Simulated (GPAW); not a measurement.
# STM contrast on VBr3 monolayer

Wanted: filled- and empty-state images of VBr3 monolayer, with its work function.

Program: GPAW 26.7.0. Level of theory: GPAW, PAW setups; layer in a repeated cell with vacuum, relaxation of atoms and in-plane cell, in the first sound run; inputs show where later runs differ. Results are calculated unless marked as measured.

## (1) Starting point

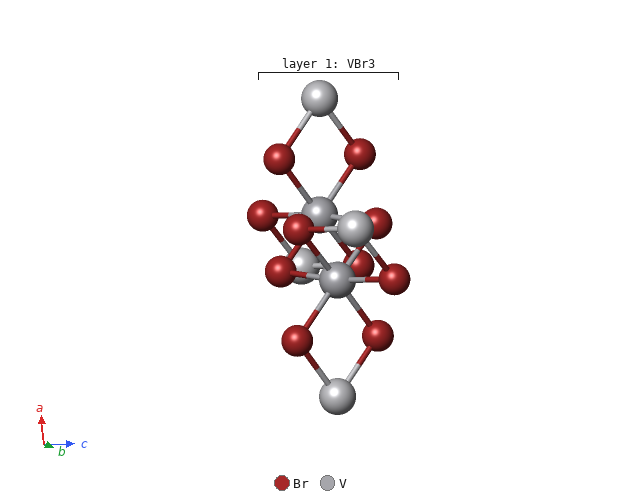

The cell as given, from the side, with the c axis across the page (bromine red, vanadium grey). Some periodic images of atoms are drawn too.

The cell holds 8 atoms: 6 Br and 2 V. Cell: a = 6.757 Å, b = 6.757 Å, c = 21.081 Å, α = 90.0°, β = 90.0°, γ = 120.0°. Vacuum lies along c.

Structure file:

```cif
data_structure
_symmetry_space_group_name_H-M 'P 1'
_symmetry_Int_Tables_number 1
_cell_length_a 6.7572
_cell_length_b 6.7572
_cell_length_c 21.0813
_cell_angle_alpha 90.000
_cell_angle_beta 90.000
_cell_angle_gamma 120.000
_cell_volume 833.62
loop_
_atom_site_label
_atom_site_type_symbol
_atom_site_fract_x
_atom_site_fract_y
_atom_site_fract_z
_atom_site_occupancy
Br1 Br 0.64000 0.00000 0.42692 1
Br2 Br 0.00000 0.64000 0.42692 1
Br3 Br 0.36000 0.36000 0.42692 1
V4 V 0.33333 0.66667 0.50000 1
V5 V 0.66667 0.33333 0.50000 1
Br6 Br 0.36000 0.00000 0.57308 1
Br7 Br 0.00000 0.36000 0.57308 1
Br8 Br 0.64000 0.64000 0.57308 1
```

## (2) Relaxation

The atoms are relaxed first, since the surface dipole, and with it the work function, follows the positions of the outer layers.

run.py reads:

```python
import json
import numpy as np
from ase import Atoms
from ase.filters import FrechetCellFilter
from ase.optimize import BFGS
from gpaw import GPAW, PW

slab = Atoms(
    ['Br', 'Br', 'Br', 'V', 'V', 'Br', 'Br', 'Br'],
    positions=[
        [4.32464, 0.00000, 9.00000],
        [-2.16232, 3.74525, 9.00000],
        [1.21630, 2.10670, 9.00000],
        [-0.00000, 3.90130, 10.54065],
        [3.37863, 1.95065, 10.54065],
        [2.43261, 0.00000, 12.08131],
        [-1.21630, 2.10670, 12.08131],
        [2.16232, 3.74525, 12.08131]],
    cell=[[6.75725, 0.0, 0.0], [-3.37862, 5.85195, 0.0], [0.0, 0.0, 21.0813]],
    pbc=[True, True, True],
    magmoms=[0.0, 0.0, 0.0, 1.0, 1.0, 0.0, 0.0, 0.0])

slab.calc = GPAW(mode=PW(600), xc='PBE', kpts={'size': (6, 6, 1), 'gamma': True},
                 occupations={'name': 'fermi-dirac', 'width': 0.05}, nbands='160%',
                 convergence={'density': 1e-05}, maxiter=200,
                 symmetry={'tolerance': 1e-3}, txt='slab.txt')
result = {}
# The in-plane cell is free; stress needs a cell that repeats along all three vectors
path = []
opt = BFGS(FrechetCellFilter(slab, mask=[1, 1, 0, 0, 0, 1]), maxstep=0.2)
opt.attach(lambda: path.append((slab.get_potential_energy(), slab.positions.tolist(), slab.get_forces().tolist())))
result['relaxed'] = bool(opt.run(fmax=0.02, steps=45))
result['path'] = path
result['cell'] = slab.cell.tolist()
print('in-plane lattice', slab.cell.cellpar().round(4)[[0, 1, 5]])
energy = slab.get_potential_energy()
fermi = slab.calc.get_fermi_level()
v = slab.calc.get_electrostatic_potential().mean((0, 1)) - fermi
n = slab.calc.get_pseudo_density().mean((0, 1))
L = slab.cell[2, 2]
z = np.arange(len(v)) * L / len(v)
low, high = slab.positions[:, 2].min(), slab.positions[:, 2].max()
below, above = np.interp([low - 6.8, high + 6.8], z, v)
slopes = [np.interp(x, z, np.gradient(v, z)) for x in (low - 6.8, high + 6.8)]
eps = np.array([[slab.calc.get_eigenvalues(k, s) for k in range(len(slab.calc.get_ibz_k_points()))]
                for s in range(slab.calc.get_number_of_spins())]) - fermi
top, bottom = eps[eps < 0].max(), eps[eps > 0].min()
dipole = slab.get_dipole_moment()[2]
print(f'energy {energy:.4f} eV, Fermi level {fermi:.4f} eV, dipole {dipole:.5f} e A')
print(f'potential 6.8 A off the faces, from the Fermi level: lower {below:.4f} eV, upper {above:.4f} eV')
print(f'slope of the potential there: lower {slopes[0]:.5f}, upper {slopes[1]:.5f} eV/A')
print(f'nearest levels on the mesh: {top:.4f} and {bottom:.4f} eV')
print('magnetic moment', round(slab.get_magnetic_moment(), 3))
result.update(energy=energy, fermi=fermi, dipole=dipole, below=below, above=above, slopes=slopes, edges=[top, bottom],
              z=z.tolist(), v=v.tolist(), n=n.tolist(), positions=slab.positions.tolist(),
              forces=slab.get_forces(apply_constraint=False).tolist(), moments=slab.get_magnetic_moments().tolist())
json.dump(result, open('result.json', 'w'))
```

Run with:

```console
> OMP_NUM_THREADS=1 OPENBLAS_NUM_THREADS=1 python run.py
```

What it wrote:

```text
Step          Energy          fmax
BFGS:    0      -33.533327        0.907187
BFGS:    1      -33.620004        0.827207
BFGS:    2      -33.970461        0.326915
BFGS:    3      -33.998147        0.150040
BFGS:    4      -33.999946        0.113587
BFGS:    5      -34.001507        0.087730
BFGS:    6      -34.005566        0.101679
BFGS:    7      -34.010192        0.090456
BFGS:    8      -34.013126        0.045243
BFGS:    9      -34.013766        0.014176
in-plane lattice [  6.6091   6.6091 120.    ]
energy -33.9843 eV, Fermi level -3.2672 eV, dipole 0.00016 e A
potential 6.8 A off the faces, from the Fermi level: lower 5.6177 eV, upper 5.6175 eV
slope of the potential there: lower 0.00007, upper 0.00004 eV/A
nearest levels on the mesh: -0.0492 and 0.0117 eV
magnetic moment 4.0
```

Elapsed: 2.5 h, on 1 thread of Arm Neoverse N1, shared host; peak memory 1.5 GiB.

This step gave:

| Item | Value |
| --- | --- |
| dipole along the normal | 1.59e-4 e·Å |
| levels nearest the Fermi level on the mesh | -0.04919, 0.01168 eV from the Fermi level |
| site moments | -0.04512, -0.04512, -0.04512, 1.890, 1.890, -0.04512, -0.04512, -0.04512 μB |
| sum of the site moments | 3.509 μB |

Electrostatic potential energy of an electron (without an applied field's), less the Fermi level, planar mean against z:

| z (Å) | electrostatic potential energy of an electron (without an applied field's), less the Fermi level, planar mean (eV) |
| --- | --- |
| 0 | 5.62 |
| 2 | 5.62 |
| 4 | 5.62 |
| 6 | 5.62 |
| 8 | 4.17 |
| 10 | -1.67 |
| 12 | -11.5 |
| 14 | 5.54 |
| 16 | 5.62 |
| 18 | 5.62 |
| 20 | 5.62 |

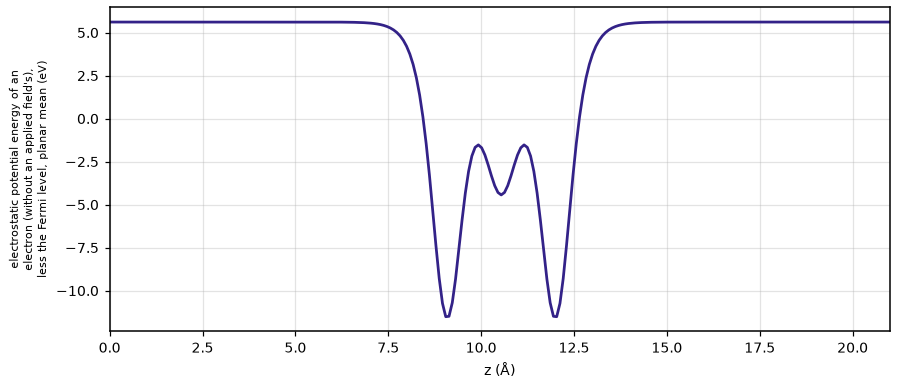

Electrostatic potential energy of an electron (without an applied field's), less the Fermi level, planar mean against z.

The pseudo valence density, planar mean oscillates, so the rows of the table below give means over windows of 1 Å about each position, cut where the curve ends. Its maxima inside the range that stand out by 2 % of the span (Å: e/Å³): 9.5: 0.354, 10.5: 0.827, 11.6: 0.354. Its minima: 9.8: 0.298, 11.2: 0.298.

Table of pseudo valence density, planar mean by z; means over each step:

```csv
z (Å),"pseudo valence density, planar mean (e/Å³)"
5,9.6e-6
6,2.1e-4
7,0.00520
8,0.105
9,0.316
10,0.441
11,0.476
12,0.322
13,0.126
14,0.00670
15,2.8e-4
16,1.2e-5
```

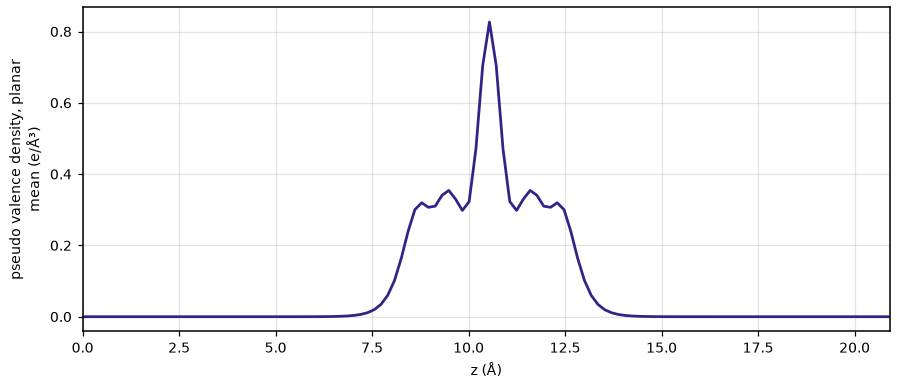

Pseudo valence density, planar mean against z.

Site moment by atom:

```csv
atom,site moment (μB)
Br1,-0.05
Br2,-0.05
Br3,-0.05
V4,1.89
V5,1.89
Br6,-0.05
Br7,-0.05
Br8,-0.05
```

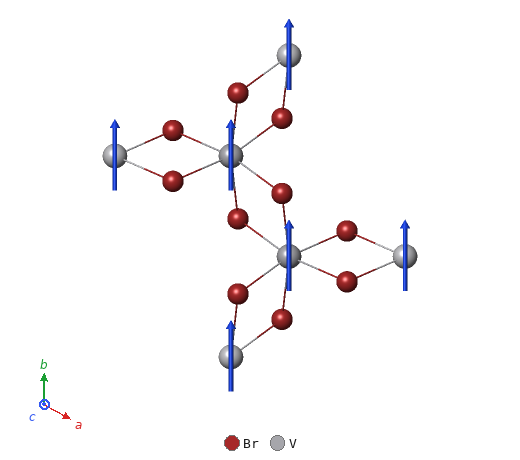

Site moment as arrows, the longest 1.89 μB. Up and down stand for the sign. Arrows give size and sign along the axis of quantisation, drawn up and down the page. Some periodic images of atoms are drawn too.

The relaxation lowered the energy of the cell by 0.498 eV (energies extrapolated to zero smearing; the optimiser's log prints free energies). The largest force left on a free atom is 0.014 eV/Å.

## (3) The slab's potential

With the geometry fixed, the planar mean of the potential gives the vacuum level on each side.

This step: GPAW, PAW setups; slab in vacuum (GPAW 26.7.0).

The cell differs from the one that the last finished run ended in (c 21.081 → 20.929 Å).

run.py reads:

```python
import json
import numpy as np
from ase import Atoms
from ase.dft.stm import STM
from gpaw import GPAW, PW

slab = Atoms(
    ['Br', 'Br', 'Br', 'V', 'V', 'Br', 'Br', 'Br'],
    positions=[
        [4.14024, 0.00000, 9.00000],
        [-2.07012, 3.58556, 9.00000],
        [1.23444, 2.13813, 9.00000],
        [0.00000, 3.81579, 10.46471],
        [3.30458, 1.90789, 10.46471],
        [2.46890, 0.00000, 11.92943],
        [-1.23444, 2.13813, 11.92943],
        [2.07012, 3.58556, 11.92943]],
    cell=[[6.60914, 0.0, 0.0], [-3.30457, 5.72368, 0.0], [0.0, 0.0, 20.9294]],
    pbc=[True, True, False],
    magmoms=[0.0, 0.0, 0.0, 1.0, 1.0, 0.0, 0.0, 0.0])

slab.calc = GPAW(mode=PW(400), xc='PBE', kpts={'size': (6, 6, 1), 'gamma': True},
                 occupations={'name': 'fermi-dirac', 'width': 0.05}, nbands='160%',
                 convergence={'density': 1e-05}, maxiter=200,
                 poissonsolver={'dipolelayer': 'xy'},
                 symmetry={'tolerance': 1e-3}, txt='slab.txt')
result = {}
energy = slab.get_potential_energy()
fermi = slab.calc.get_fermi_level()
v = slab.calc.get_electrostatic_potential().mean((0, 1)) - fermi
n = slab.calc.get_pseudo_density().mean((0, 1))
L = slab.cell[2, 2]
z = np.arange(len(v)) * L / len(v)
low, high = slab.positions[:, 2].min(), slab.positions[:, 2].max()
below, above = np.interp([low - 6.8, high + 6.8], z, v)
slopes = [np.interp(x, z, np.gradient(v, z)) for x in (low - 6.8, high + 6.8)]
eps = np.array([[slab.calc.get_eigenvalues(k, s) for k in range(len(slab.calc.get_ibz_k_points()))]
                for s in range(slab.calc.get_number_of_spins())]) - fermi
top, bottom = eps[eps < 0].max(), eps[eps > 0].min()
dipole = slab.get_dipole_moment()[2]
print(f'energy {energy:.4f} eV, Fermi level {fermi:.4f} eV, dipole {dipole:.5f} e A')
print(f'potential 6.8 A off the faces, from the Fermi level: lower {below:.4f} eV, upper {above:.4f} eV')
print(f'slope of the potential there: lower {slopes[0]:.5f}, upper {slopes[1]:.5f} eV/A')
print(f'nearest levels on the mesh: {top:.4f} and {bottom:.4f} eV')
print('magnetic moment', round(slab.get_magnetic_moment(), 3))
result.update(energy=energy, fermi=fermi, dipole=dipole, below=below, above=above, slopes=slopes, edges=[top, bottom],
              z=z.tolist(), v=v.tolist(), n=n.tolist(), positions=slab.positions.tolist(),
              forces=slab.get_forces(apply_constraint=False).tolist(), moments=slab.get_magnetic_moments().tolist())

# Images need the states of the whole zone, up to time reversal
slab.calc = slab.calc.fixed_density(symmetry={'point_group': False}, txt='states.txt', nbands='250%',
                                    convergence={'bands': 'CBM+1.3'})
stm = STM(slab)
result['stm'] = []
for bias in [-1.0, 1.0]:
    height = high + 3.0
    current = stm.get_averaged_current(bias, height)
    x, y, h = stm.scan(bias, current)
    i, f = divmod(height / L * stm.ldos.shape[2], 1)
    I = abs((1 - f) * stm.ldos[:, :, int(i)] + f * stm.ldos[:, :, int(i) + 1])
    print(f'bias {bias} V: mean current at 3.0 A {current:.4e}, corrugation {np.ptp(h):.4f} A')
    result['stm'].append(dict(bias=bias, current=current, h=(h - high).tolist(), I=I.tolist()))
json.dump(result, open('result.json', 'w'))
```

What it wrote:

```text
energy -33.9296 eV, Fermi level -3.2482 eV, dipole 0.00073 e A
potential 6.8 A off the faces, from the Fermi level: lower 5.6177 eV, upper 5.6138 eV
slope of the potential there: lower 0.00001, upper -0.00001 eV/A
nearest levels on the mesh: -0.0491 and 0.0116 eV
magnetic moment 4.0
bias -1.0 V: mean current at 3.0 A 1.6110e-05, corrugation 1.3023 A
bias 1.0 V: mean current at 3.0 A 7.5854e-06, corrugation 0.6687 A
```

The job ended after 40 min (1 thread; peak memory 1.6 GiB).

This step gave:

```yaml
dipole_along_the_normal: 7.25e-4 e·Å
levels_nearest_the_fermi_level_on_the_mesh: -0.04914, 0.01155 eV from the Fermi level
upper_work_function: 5.614 eV
lower_work_function: 5.618 eV
site_moments: -0.04509, -0.04509, -0.04509, 1.888, 1.888, -0.04509, -0.04509, -0.04509 μB
corrugation_minus_1: 1.302 Å
corrugation_1: 0.6687 Å
sum_of_the_site_moments: 3.506 μB
```

The electrostatic potential energy of an electron (without an applied field's), less the Fermi level, planar mean by z:

| z (Å) | electrostatic potential energy of an electron (without an applied field's), less the Fermi level, planar mean (eV) |
| --- | --- |
| 0 | 5.62 |
| 2 | 5.62 |
| 4 | 5.62 |
| 6 | 5.61 |
| 8 | 3.78 |
| 10 | -2.00 |
| 12 | -11.1 |
| 14 | 5.55 |
| 16 | 5.61 |
| 18 | 5.61 |
| 20 | 5.61 |

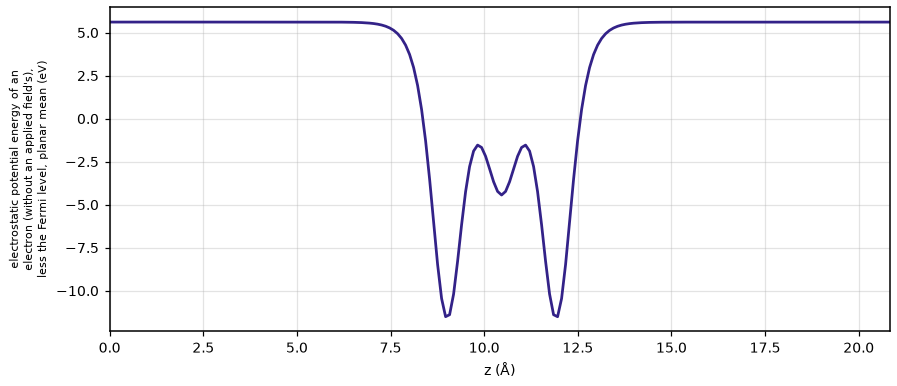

Electrostatic potential energy of an electron (without an applied field's), less the Fermi level, planar mean, plotted against z.

The pseudo valence density, planar mean oscillates, so the rows of the table below give means over windows of 2 Å about each position, cut where the curve ends. Its maxima inside the range that stand out by 2 % of the span (Å: e/Å³): 9.4: 0.355, 10.5: 0.827, 11.5: 0.355. Its minima: 9.8: 0.296, 11.1: 0.296.

The pseudo valence density, planar mean by z; means over each step:

| z (Å) | pseudo valence density, planar mean (e/Å³) |
| --- | --- |
| 4 | 1.4e-6 |
| 6 | 7.1e-4 |
| 8 | 0.142 |
| 10 | 0.460 |
| 12 | 0.282 |
| 14 | 0.0137 |
| 16 | 2.4e-5 |

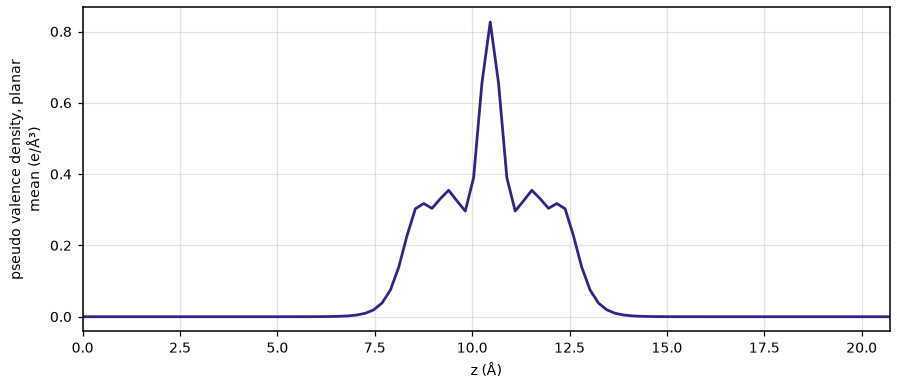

Pseudo valence density, planar mean, plotted against z.

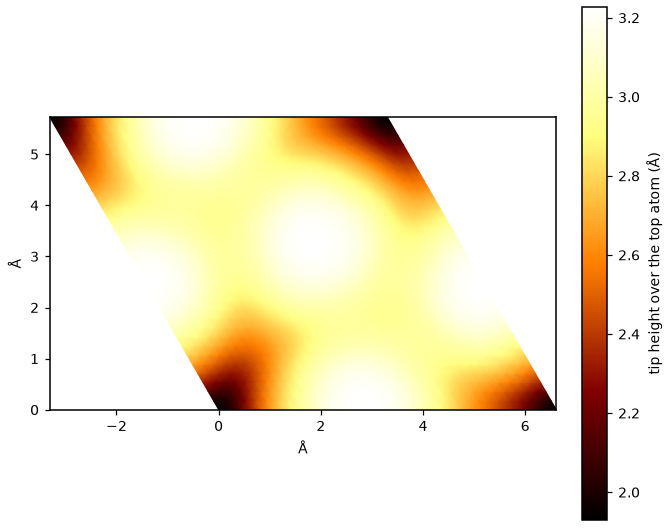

Tip height over the top atom over a1 and a2. Sample bias -1 V, constant current at the mean current 3.0 Å over the top atom. The cell is repeated, with its origin at the lower left corner.

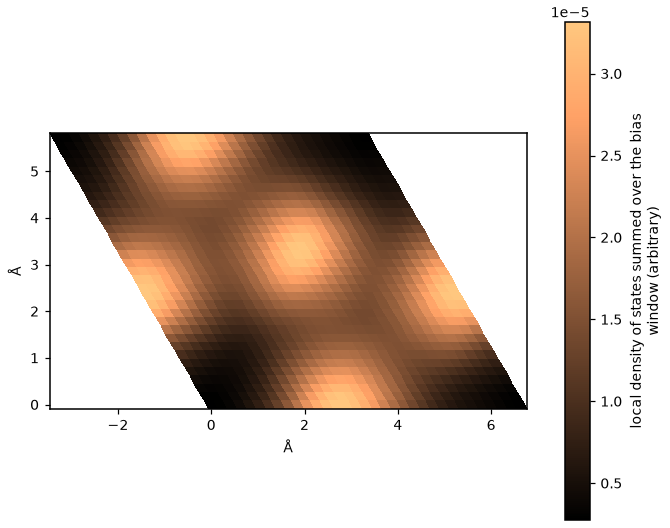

Local density of states summed over the bias window over a1 and a2. Sample bias -1 V, constant height 3.0 Å over the top atom. The cell is repeated, with its origin at the lower left corner.

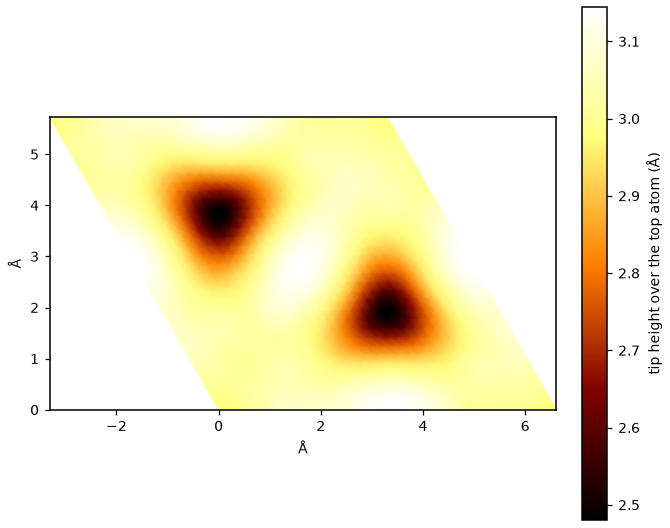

Tip height over the top atom over a1 and a2. Sample bias 1 V, constant current at the mean current 3.0 Å over the top atom. The cell is repeated, with its origin at the lower left corner.

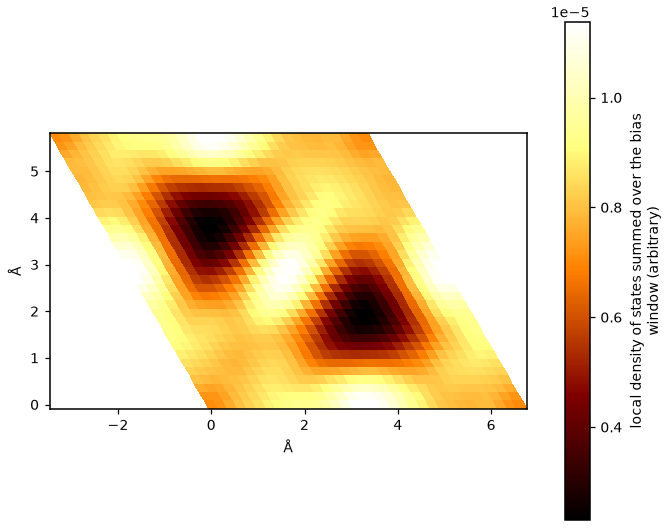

Local density of states summed over the bias window over a1 and a2. Sample bias 1 V, constant height 3.0 Å over the top atom. The cell is repeated, with its origin at the lower left corner.

The potential is flat to 1.3e-5 eV/Å where it is read, so the vacuum is wide enough.

## (4) Outcome

```json
{"work function, both faces": "5.61 eV", "dipole along the normal": "7.3e-4 e Å", "corrugation at -1 V": "1.30 Å", "corrugation at 1 V": "0.669 Å"}
```

**Reading.** The corrugation at constant current is largest at -1 V, where the tip height varies by 1.3 Å over the cell. Negative sample bias images filled states, positive bias empty ones. The images are of Tersoff-Hamann type: an s-wave tip, no tip-sample forces, heights closer than in a microscope. The small printed dipole stands for a step of -3.5 meV from the lower to the upper face, and the probes find -3.9 meV; values this small are near the numerical noise of both. One magnetic start was tried; another order may lie lower. The layer's cell and atoms come from the relaxation; spin-orbit coupling and temperature are left out.

[Logs are printed without paths, hosts, clocks, repeated set-up lines and the standing remarks that a program may print on its own settings, such as how far it seeks lower states.]

[Hosts, paths, dates, database ids (printed as entryN), source tags and the programs' standing remarks are cut or masked in the printed files.]
